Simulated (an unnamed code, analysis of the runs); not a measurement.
# Scatterers in a linear As chain, part 5 of 6

Which defect blocks the current most, and in which spin?

unnamed code; DFT LDA, plane waves, PAW; relaxation of a chain's period (the session's first sound run).

So far, conductance of the junction (G₀): step 5 (transmission between the leads, 14 atoms, spin collinear, defect one As …) 1.17; step 8 (transmission between the leads, 16 atoms, spin none, defect CO placed at the …) 0.996. Also absolute moment (μB): step 4 (relaxing the junction, 14 atoms, defect one As replaced by …) 4.19; step 5 4.18.

### Step 9. Landauer integrals, 16 atoms

This step: Landauer integrals over the computed T(E), interpolated linearly between its energies (analysis of the runs above).

Numbers from this step:

* conductance at 300 K, interpolated from T(E): 0.9950 G₀
* thermopower at 300 K: 0.1093 μV/K
* Lorenz number over L0: 0.9685

T(E) held rigid; rough near sharp steps of T(E). Conductance at 300 K against shift of the leads' level:

```
shift of the leads' level (eV)  conductance at 300 K (G₀)
                          -1.6                       1.55
                          -1.4                      0.890
                          -1.2                      0.703
                          -1.0                      0.530
                          -0.8                      0.804
                          -0.6                      0.541
                          -0.4                      0.593
                          -0.2                      0.837
                           0.0                      0.995
                           0.2                      0.852
                           0.4                      0.616
                           0.6                      0.502
                           0.8                      0.513
                           1.0                      0.659
                           1.2                       1.27
                           1.4                       1.94
                           1.6                       1.54
```

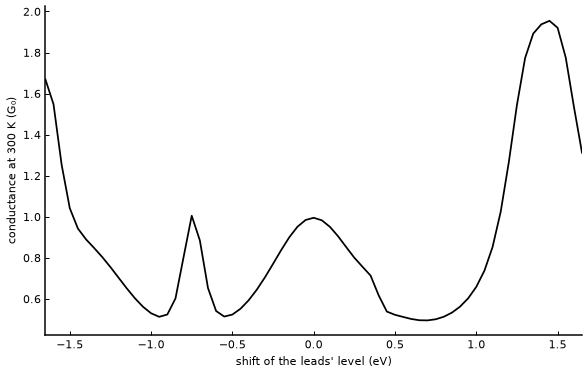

Conductance at 300 K, plotted against shift of the leads' level.

T(E) held rigid; rough near sharp steps of T(E). The thermopower at 300 K by shift of the leads' level:

```
shift of the leads' level (eV)  thermopower at 300 K (μV/K)
                         -1.50                         21.1
                         -1.25                         9.73
                         -1.00                         6.70
                         -0.75                        -7.14
                         -0.50                        -5.21
                         -0.25                        -12.6
                          0.00                        0.109
                          0.25                         8.90
                          0.50                         3.76
                          0.75                        -2.60
                          1.00                        -15.0
                          1.25                        -24.3
                          1.50                         6.64
```

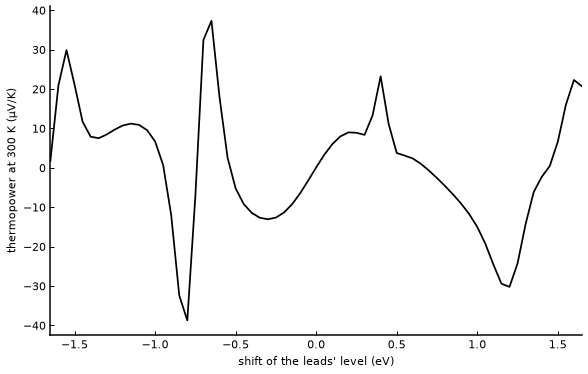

Thermopower at 300 K, plotted against shift of the leads' level.

The two levels move by half the bias each and T(E) is held rigid. The current from the zero-bias T(E) by bias:

```
bias (V)  current from the zero-bias T(E) (μA)
   0.000                                     0
   0.100                                  7.68
   0.200                                  15.2
   0.300                                  22.4
   0.400                                  29.1
   0.500                                  35.5
   0.600                                  41.3
   0.700                                  46.8
   0.800                                  51.8
   0.900                                  56.2
   1.000                                  60.3
   1.100                                  64.3
   1.200                                  68.3
   1.300                                  72.5
   1.400                                  77.4
   1.500                                  83.1
   1.600                                  88.6
   1.700                                  93.3
   1.800                                  97.6
   1.900                                   102
   2.000                                   106
```

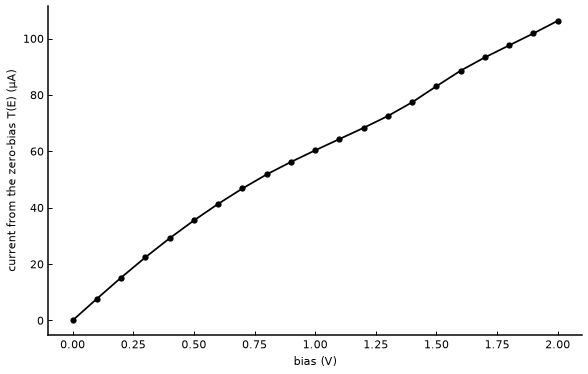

Current from the zero-bias T(E), plotted against bias.

The thermopower is 0.109 μV/K. The Lorenz ratio is 0.97, where the Wiedemann-Franz law gives 1. Moving the level by up to 0.1 eV either way gives -6.5 to 6.0 μV/K.

### Step 10. Relaxing the junction, 15 atoms, defect N set into the chain

This step: DFT LDA, plane waves, PAW; relaxation of a junction in a chain, ends held (unnamed code).

System of this step: linear As chain, N set into the chain. The cell holds 15 atoms: 14 As and 1 N. Cell: a = 7.500 Å, b = 7.500 Å, c = 33.368 Å, α = 90.0°, β = 90.0°, γ = 90.0°. Regions: held atoms, 7 atoms (7 As); free atoms, 8 atoms (7 As and 1 N). Vacuum lies along a and b. The structure's axis is c.

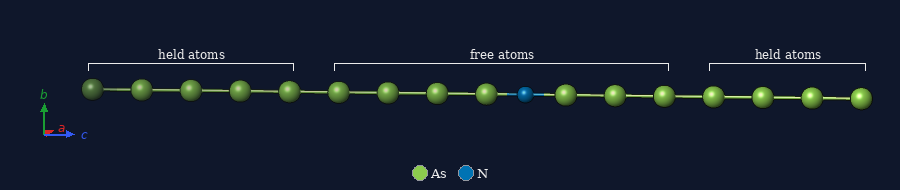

The cell of this step (arsenic green, nitrogen blue). Some periodic images of atoms are drawn too.

8 atoms at the defect are free to relax, while 7 stay where the perfect chain has them, so that the ends still repeat as a lead.

input.yaml

```yaml
crystal:
  lattice:
    - [7.5, 0.0, 0.0]
    - [0.0, 7.5, 0.0]
    - [0.0, 0.0, 33.3680378487]
  atoms:
    - { symbol: As, position: [0.5, 0.5, 0.0] }
    - { symbol: As, position: [0.5, 0.5, 0.06843897] }
    - { symbol: As, position: [0.5, 0.5, 0.136877939] }
    - { symbol: As, position: [0.5, 0.5, 0.205316909] }
    - { symbol: As, position: [0.5, 0.5, 0.273755879] }
    - { symbol: As, position: [0.5, 0.5, 0.342194849] }
    - { symbol: As, position: [0.5, 0.5, 0.410633818] }
    - { symbol: As, position: [0.5, 0.5, 0.479072788] }
    - { symbol: As, position: [0.5, 0.5, 0.589366182] }
    - { symbol: As, position: [0.5, 0.5, 0.657805151] }
    - { symbol: As, position: [0.5, 0.5, 0.726244121] }
    - { symbol: As, position: [0.5, 0.5, 0.794683091] }
    - { symbol: As, position: [0.5, 0.5, 0.863122061] }
    - { symbol: As, position: [0.5, 0.5, 0.93156103] }
    - { symbol: "N", position: [0.5, 0.5, 0.533166469], spin: 0.3 }
magnetization:
  spin_polarized: true
kpoints:
  mp_grid: { grid: [1, 1, 2] }
scf:
  occupations: { method: fermi_dirac, width: 0.05 }
hamiltonian:
  xc: lda
relax:
  constraints: [{ sites: [0, 1, 2, 3, 11, 12, 13] }]
  f_tol: 0.03
  max_steps: 40
```

Started as:

```
$ dft run input.yaml --threads 4 --pin off --max-ram 8192MiB --backend cpu --events-out ev --progress --plain --runs-dir out
```

Numbers of over 12 decimals in the logs are rounded to 6 here.

Output:

```text
[...]
Crystal: 15 atoms, lattice volume = 1876.952 Å³
Basis set: ecut = 420 eV, 36719 PW (Γ)
Bands: 130, of which v1, the nominal top of the filled ones, is band 108 counted from 1 (107 counted from 0)
Symmetry: 8 space group operations
[...]
k-points: 2
[...]
Starting moments: Σ|m| = 0.3 μB on 1 of 15 sites
[...]
SCF iter   1: F=—  HF=-67185.570769 eV  |F-HF|=—  |Δ(HF+E_count)|=         —  Δρ=1.05e-2 (↑8.31e-3 ↓1.05e-2)  dr2=1.09e1  dr2_m=2.70e-2  M=0.102 μB ∫|m|=0.159 μB  β_m=0.30  ethr=3.10e-3  ⟨swp⟩=5.0  Hψ=1674  notcnv=0  defer=20
[...]
SCF iter  25: F=-67183.312195 eV  HF=-67183.312195 eV  |F-HF|=2.88e-8  |Δ(HF+E_count)|=   8.12e-8  Δρ=1.78e-6 (↑1.78e-6 ↓1.78e-6)  dr2=5.93e-8  dr2_m=4.81e-8  M=0.001 μB ∫|m|=0.003 μB  ethr=1.21e-10  ⟨swp⟩=2.0  Hψ=895  notcnv=0
[...]
SCF 1 converged in 25 iterations: F = -67183.312195 eV  dr2 = 5.93e-8
[...]
relax step   1: F+E_penalty+E_count = -67183.31219469 eV  Δ(F+E_penalty+E_count) = +0.000e0 eV  max|allowed force component| = 2.900e0 eV/Å  Δτ_max = 0.0000 Å  (25 SCF iters, dr2 threshold 2.25e-5 eV, accepted)
[...]
SCF iter  11: F=-67183.623345 eV  HF=-67183.623347 eV  |F-HF|=1.49e-6  |Δ(HF+E_count)|=   6.95e-7  Δρ=6.41e-6 (↑5.69e-6 ↓6.41e-6)  dr2=3.02e-6  dr2_m=7.69e-8  M=0.000 μB ∫|m|=0.001 μB  ethr=2.13e-9  ⟨swp⟩=1.0  Hψ=1154  notcnv=0
[...]
SCF 2 converged in 11 iterations: F = -67183.623345 eV  dr2 = 3.02e-6
relax step   2: F+E_penalty+E_count = -67183.62334546 eV  Δ(F+E_penalty+E_count) = -3.112e-1 eV  max|allowed force component| = 1.934e0 eV/Å  Δτ_max = 0.0856 Å  (11 SCF iters, dr2 threshold 1.00e-4 eV, accepted)
SCF iter   1: F=—  HF=-67183.814601 eV  |F-HF|=—  |Δ(HF+E_count)|=         —  Δρ=1.56e-3 (↑1.52e-3 ↓1.56e-3)  dr2=1.77e-1  dr2_m=4.06e-4  M=-0.000 μB ∫|m|=0.007 μB  β_m=0.30  ethr=1.38e-3  ⟨swp⟩=3.5  Hψ=1036  notcnv=0  defer=8
[...]
SCF iter  11: F=-67183.767951 eV  HF=-67183.767958 eV  |F-HF|=6.36e-6  |Δ(HF+E_count)|=   7.12e-8  Δρ=1.21e-5 (↑1.21e-5 ↓1.21e-5)  dr2=1.22e-5  dr2_m=1.63e-7  M=-0.000 μB ∫|m|=0.001 μB  ethr=1.48e-8  ⟨swp⟩=2.0  Hψ=1412  notcnv=0
[...]
SCF 3 converged in 11 iterations: F = -67183.767951 eV  dr2 = 1.22e-5
[...]
relax step   3: F+E_penalty+E_count = -67183.76795122 eV  Δ(F+E_penalty+E_count) = -1.446e-1 eV  max|allowed force component| = 9.810e-1 eV/Å  Δτ_max = 0.1161 Å  (11 SCF iters, dr2 threshold 1.00e-4 eV, accepted)
[...]
relax step   4: F+E_penalty+E_count = -67183.79167441 eV  Δ(F+E_penalty+E_count) = -2.372e-2 eV  max|allowed force component| = 2.619e-1 eV/Å  Δτ_max = 0.1670 Å  (10 SCF iters, dr2 threshold 1.00e-4 eV, accepted)
[...]
relax step   5: F+E_penalty+E_count = -67183.80756843 eV  Δ(F+E_penalty+E_count) = -1.589e-2 eV  max|allowed force component| = 2.202e-1 eV/Å  Δτ_max = 0.0770 Å  (10 SCF iters, dr2 threshold 4.89e-6 eV, accepted)
[...]
relax step   6: F+E_penalty+E_count = -67183.80956611 eV  Δ(F+E_penalty+E_count) = -1.998e-3 eV  max|allowed force component| = 1.170e-1 eV/Å  Δτ_max = 0.0143 Å  (10 SCF iters, dr2 threshold 3.45e-6 eV, accepted)
[...]
relax step   7: F+E_penalty+E_count = -67183.80988778 eV  Δ(F+E_penalty+E_count) = -3.217e-4 eV  max|allowed force component| = 3.035e-2 eV/Å  Δτ_max = 0.0046 Å  (9 SCF iters, dr2 threshold 3.87e-6 eV, accepted)
[...]
relax step   8: F+E_penalty+E_count = -67183.80997715 eV  Δ(F+E_penalty+E_count) = -8.937e-5 eV  max|allowed force component| = 3.367e-2 eV/Å  Δτ_max = 0.0038 Å  (12 SCF iters, accepted)
SCF iter   1: F=—  HF=-67183.810478 eV  |F-HF|=—  |Δ(HF+E_count)|=         —  Δρ=4.85e-5 (↑4.85e-5 ↓4.50e-5)  dr2=2.45e-4  dr2_m=1.20e-6  M=-0.000 μB ∫|m|=0.000 μB  β_m=0.30  ethr=2.54e-6  ⟨swp⟩=2.0  Hψ=818  notcnv=0  defer=42
[...]
SCF iter  12: F=-67183.810025 eV  HF=-67183.810025 eV  |F-HF|=3.78e-10  |Δ(HF+E_count)|=  2.33e-10  Δρ=1.17e-7 (↑8.88e-8 ↓1.17e-7)  dr2=7.04e-10  dr2_m=6.21e-11  M=-0.000 μB ∫|m|=0.000 μB  ethr=1.93e-12  ⟨swp⟩=1.0  Hψ=1438  notcnv=0
[...]
SCF 9 converged in 12 iterations: F = -67183.810025 eV  dr2 = 7.04e-10
relax step   9: F+E_penalty+E_count = -67183.81002467 eV  Δ(F+E_penalty+E_count) = -4.752e-5 eV  max|allowed force component| = 6.219e-3 eV/Å  Δτ_max = 0.0043 Å  (12 SCF iters, accepted)
SCF converged after 12 iterations
Magnetization: -0.0000 μB (107.5000 up, 107.5000 down)
Absolute magnetization: 0.0000 μB (∫|ρ↑−ρ↓|, with the PAW one-centre terms)
[...]
Per-site moments (μB) at R_I (Å): [(9.904153086724092e-7, 0.942016), (-1.2118927517205727e-6, 0.942016), (4.329451213093887e-7, 0.942016), (-7.16411766427259e-8, 0.942016), (-1.1839646728631035e-6, 0.922065), (9.926901511039652e-7, 0.913424), (-1.625903548870282e-6, 0.913424), (4.187877439284228e-7, 0.703644), (-7.86225038132472e-7, 0.705779), (1.3400541948620241e-6, 0.912230), (-1.207209411835133e-6, 0.912230), (6.723212361258508e-7, 0.931605), (-2.0606374667198564e-8, 0.942016), (-8.643472925126876e-7, 0.942016), (1.4438671643655799e-7, 0.703644)]
Free energy (F): -67183.810025 eV
[...]
Internal energy: -67183.700314 eV  (E = F + TS)
E sigma→0 (E₀):  -67183.755169 eV
Entropy (-TS):   -0.109711 eV (-7.314 meV/atom)
Fermi energy:    -2.757539 eV
[...]
--- Forces (eV/Å), atoms counted from 1 ---
  atom   1  As     0.00000000     0.00000000    -0.56277867
  atom   2  As     0.00000000     0.00000000     0.48480989
  atom   3  As    -0.00000000     0.00000000     0.37157840
  atom   4  As     0.00000000     0.00000000    -0.61920030
  atom   5  As     0.00000000     0.00000000     0.00233251
  atom   6  As     0.00000000     0.00000000    -0.00621894
  atom   7  As     0.00000000     0.00000000     0.00090564
  atom   8  As    -0.00000000     0.00000000    -0.00567311
  atom   9  As    -0.00000000     0.00000000     0.00163737
  atom  10  As     0.00000000     0.00000000     0.00071819
  atom  11  As     0.00000000     0.00000000     0.00595414
  atom  12  As    -0.00000000     0.00000000    -0.40848883
  atom  13  As    -0.00000000     0.00000000     0.77557182
  atom  14  As    -0.00000000     0.00000000    -0.04382218
  atom  15  N     -0.00000000     0.00000000     0.00266562
  max |Σ_I F_I| component: 8.44e-6 eV/Å
--- Relaxed structure (9 steps of the walk, 9 accepted, 0 SCFs on fresh bases) ---
  F+E_penalty+E_count = -67183.81002467 eV   max|allowed force component| = 6.219e-3 eV/Å
  atoms:
    - { symbol: As, position: [0.5, 0.5, 0.0] }
    - { symbol: As, position: [0.5, 0.5, 0.06843897] }
    - { symbol: As, position: [0.5, 0.5, 0.136877939] }
    - { symbol: As, position: [0.5, 0.5, 0.205316909] }
    - { symbol: As, position: [0.5, 0.5, 0.275889] }
    - { symbol: As, position: [0.5, 0.5, 0.342879] }
    - { symbol: As, position: [0.5, 0.5, 0.409240] }
    - { symbol: As, position: [0.5, 0.5, 0.483880] }
    - { symbol: As, position: [0.5, 0.5, 0.586277] }
    - { symbol: As, position: [0.5, 0.5, 0.660725] }
    - { symbol: As, position: [0.5, 0.5, 0.727000] }
    - { symbol: As, position: [0.5, 0.5, 0.794683091] }
    - { symbol: As, position: [0.5, 0.5, 0.863122] }
    - { symbol: As, position: [0.5, 0.5, 0.931561] }
    - { symbol: N, position: [0.5, 0.5, 0.535001] }
```

The job ended after 50 s (4 threads of AMD EPYC 9B45 (Zen 5), shared host; peak memory 3.8 GiB).

Step by step:

```
step  energy less that of the first step (eV)  largest force component (eV/Å)
   1                                   0.0000                          2.9003
   2                                  -0.3111                          1.9336
   3                                  -0.4558                          0.9810
   4                                  -0.4795                          0.2619
   5                                  -0.4954                          0.2202
   6                                  -0.4974                          0.1170
   7                                  -0.4977                          0.0303
   8                                  -0.4978                          0.0337
   9                                  -0.4978                          0.0062
```

The run keeps the 8 symmetry operations that it works with, so distortions that break them were not tested.

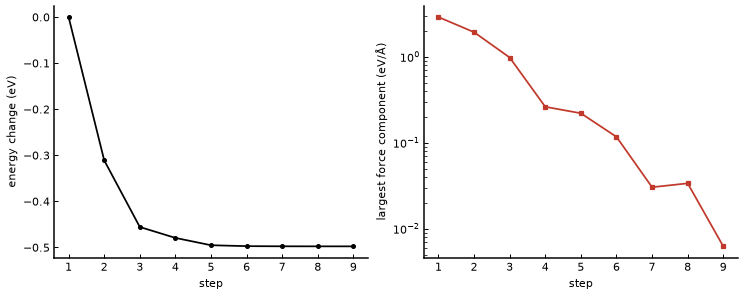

Energy and largest force along the relaxation.

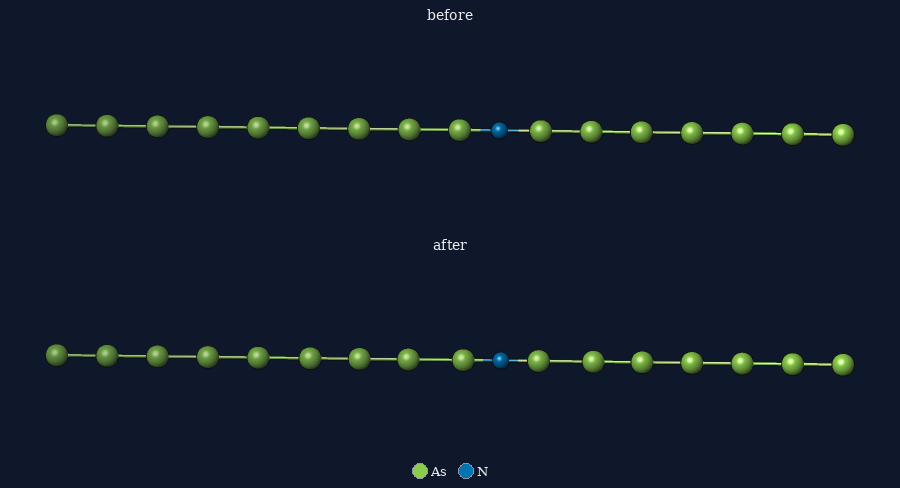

The structure before and after the relaxation, drawn at the same scale.

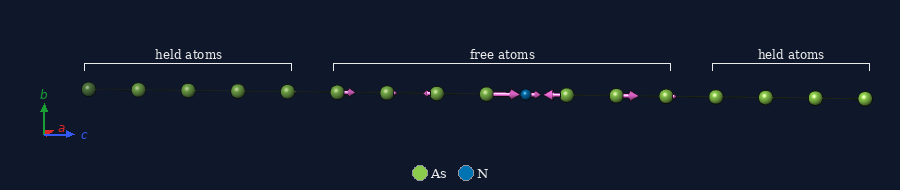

Displacements in the relaxation, exaggerated; the longest in the cell stands for 0.16 Å. Some periodic images of atoms are drawn too.

The atoms that moved most (Å):

```
atom     dx     dy      dz  length
 As8  0.000  0.000   0.160   0.160
 As9  0.000  0.000  -0.103   0.103
As10  0.000  0.000   0.097   0.097
 As5  0.000  0.000   0.071   0.071
 N15  0.000  0.000   0.061   0.061
 As7  0.000  0.000  -0.046   0.046
As11  0.000  0.000   0.025   0.025
 As6  0.000  0.000   0.023   0.023
```

This step gave:

```yaml
energy_at_zero_smearing: -67183.7552 eV
```

The largest force component on a free atom ends at 0.006 eV/Å, under the limit of 0.03. N ends nearest to As at 1.71 Å and As at 1.71 Å.

### Step 11. Transmission between the leads, 15 atoms, spin none, defect N set into the chain

This step: DFT LDA, plane waves, PAW; transmission of a junction in a chain (unnamed code).

The transmission is computed for this geometry in the same way.

input.yaml

```yaml
crystal:
  lattice:
    - [7.5, 0.0, 0.0]
    - [0.0, 7.5, 0.0]
    - [0.0, 0.0, 33.3680378487]
  atoms:
    - { symbol: As, position: [0.5, 0.5, 0.0] }
    - { symbol: As, position: [0.5, 0.5, 0.06843897] }
    - { symbol: As, position: [0.5, 0.5, 0.136877939] }
    - { symbol: As, position: [0.5, 0.5, 0.205316909] }
    - { symbol: As, position: [0.5, 0.5, 0.2758890842] }
    - { symbol: As, position: [0.5, 0.5, 0.3428786097] }
    - { symbol: As, position: [0.5, 0.5, 0.4092403517] }
    - { symbol: As, position: [0.5, 0.5, 0.4838799678] }
    - { symbol: As, position: [0.5, 0.5, 0.5862768418] }
    - { symbol: As, position: [0.5, 0.5, 0.6607254661] }
    - { symbol: As, position: [0.5, 0.5, 0.7270004417] }
    - { symbol: As, position: [0.5, 0.5, 0.794683091] }
    - { symbol: As, position: [0.5, 0.5, 0.863122061] }
    - { symbol: As, position: [0.5, 0.5, 0.93156103] }
    - { symbol: "N", position: [0.5, 0.5, 0.5350008667] }
kpoints:
  mp_grid: { grid: [1, 1, 4] }
scf:
  occupations: { method: fermi_dirac, width: 0.05 }
hamiltonian:
  xc: lda
output:
  transmission:
    e_range: [-2, 2]
    de: 0.035
    kmesh: [1, 1]
    reduced_basis: true
    leads: [[13, 0]]
  dos: { projected: true, e_range: [-4, 3] }
  write_potential: true
  write_density: true
  volumetric_format: npy
```

Output:

```text
[...]
Crystal: 15 atoms, lattice volume = 1876.952 Å³
Basis set: ecut = 420 eV, 36719 PW (Γ)
Bands: 129, of which v1, the nominal top of the filled ones, is band 108 counted from 1 (107 counted from 0)
Symmetry: 8 space group operations
[...]
k-points: 3 of 4 (time reversal used)
[...]
SCF iter   1: F=—  HF=-67183.949601 eV  |F-HF|=—  |Δ(HF+E_count)|=         —  Δρ=3.94e-3  dr2=1.57e0  ethr=1.77e-3  ⟨swp⟩=5.3  Hψ=1389  notcnv=0  defer=7
[...]
SCF iter   8: F=-67183.856486 eV  HF=-67183.856486 eV  |F-HF|=8.34e-9  |Δ(HF+E_count)|=   1.35e-7  Δρ=6.79e-7  dr2=9.14e-9  ethr=4.65e-11  ⟨swp⟩=10.0  Hψ=1384  notcnv=0
SCF 1 converged in 8 iterations: F = -67183.856486 eV  dr2 = 9.14e-9
[...]
transmission: 42 of 252 steps passed
transmission: 84 of 252 steps passed
[...]
transmission: 252 of 252 steps passed
[...]
SCF converged after 8 iterations
Free energy (F): -67183.856486 eV
[...]
Internal energy: -67183.802728 eV  (E = F + TS)
E sigma→0 (E₀):  -67183.829607 eV
Entropy (-TS):   -0.053759 eV (-3.584 meV/atom)
Fermi energy:    -2.830897 eV
[...]
--- Band table (eV) ---
  k-point 0: bands = [... 104 lower, -3.2321, -3.2321, -3.1674, -3.1674, -2.3251, -2.2240, -2.2240, -2.0733, ... 17 higher]
  k-point 1: bands = [... 104 lower, -3.4246, -3.4246, -2.9563, -2.9563, -2.4363, -2.4363, -2.1159, -1.8542, ... 17 higher]
  k-point 2: bands = [... 104 lower, -3.5768, -3.5768, -2.7250, -2.7250, -2.6770, -2.6770, -1.9037, -1.6026, ... 17 higher]
--- Transmission ---
  basis      : 497 plane waves across, 42 finite elements along
  points     : 1, standing for a mesh of 1 x 1
[...]
filled         : 9.6 meV over the level at which it is neutral
    channels       : 3.000000e0 a spin
[...]
junction   : crystal 0 to crystal 0, 0.44 to 31.53 Å
    transmission   : 2.192470e0 a spin
[...]
conductance    : 3.0158e14 S/m² at 300 K (3.0155e14 on every other energy)
[...]
resistance     : 8.9596e-4 Ω µm² beyond half of each lead's own
```

Run time: 20 s. Hardware: 4 threads; peak memory 2.8 GiB.

Numbers from this step:

```
energy at zero smearing                                      : -67183.8296 eV
transmission at the energy nearest the Fermi level, one spin : 2.192
step of the lead's Hamiltonian                               : 47.4 meV
conductance of the junction                                  : 2.189 G₀
```

The transmission, one spin by energy, zero at the Fermi level:

```
energy (eV)  transmission, one spin
    -2.0000                   0.483
    -1.7550                   0.454
    -1.5100                   0.502
    -1.2650                   0.736
    -0.9850                    1.41
    -0.7400                    1.86
    -0.4950                    2.06
    -0.2500                    2.17
    -0.0750                    2.20
    -0.0050                    2.19
     0.2400                    2.10
     0.4850                    1.95
     0.7650                    1.88
     1.0100                    1.97
     1.2550                    2.13
     1.5000                    2.21
     1.5350                    2.21
     1.7450                    2.18
```

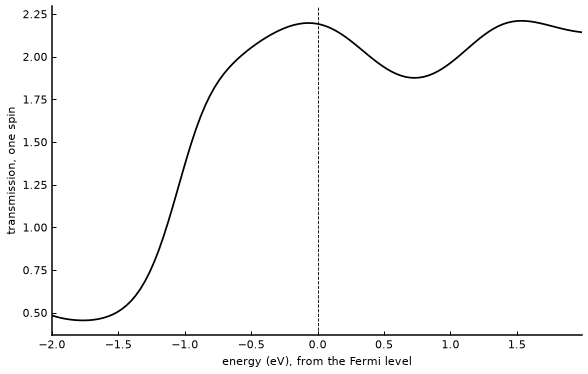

Transmission, one spin, plotted against energy.

The open channels of the lead, one spin stays at 3 for energy from -2 to 1.99 eV.

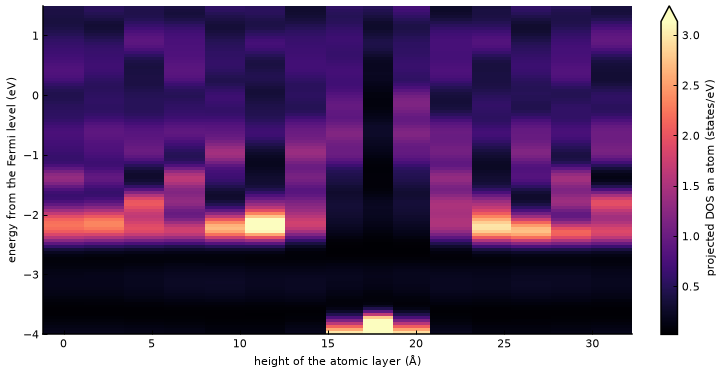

Projected DOS an atom over height of the atomic layer and energy from the Fermi level. Layers: As As As As As As As As N As As As As As As (hydrogen named only where alone); broadened by a Gaussian of 0.15 eV, since few k-points sample the long cell.

The conductance is 2.19 G₀, with 3 channels a spin open in the lead. The lead's Hamiltonian steps by 47.4 meV, which the program calls too much for a lead.

(Part 5 of 6 ends here.)

[Logs are printed without paths, hosts, clocks, repeated set-up lines and the standing remarks that a program may print on its own settings, such as how far it seeks lower states.]

[Hosts, paths, dates, database ids (printed as entryN), source tags and the programs' standing remarks are cut or masked in the printed files.]
